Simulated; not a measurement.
```xyz
4
charge -1, multiplicity 1
F     1.3131   -0.5373   -0.2982
C     0.3899    0.0585    0.5132
Cl   -1.1083   -1.1733    0.3623
Cl   -0.2000    1.5422   -0.5983
```

Describe the molecule in this file.

It has 4 atoms: 1 carbon, 2 chlorine and 1 fluorine (CCl₂F⁻). This geometry has Cs symmetry. Coordination: 1 C trigonal pyramidal.

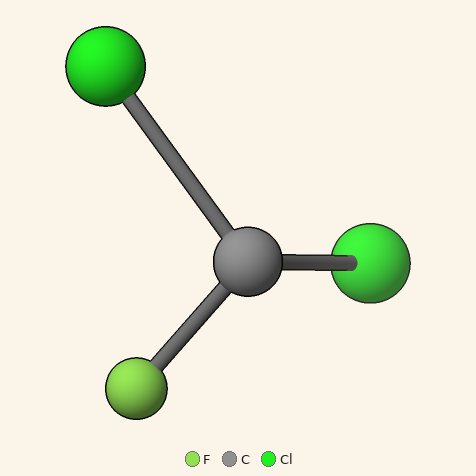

Figure made from data computed with an electronic-structure code.

Timing: the CCSD(T)/def2-TZVPPD run behind this (4 atoms in its input) took 41 s of wall time on 2 threads of AMD EPYC 7B13. The host was shared with other jobs. The program was a development build.
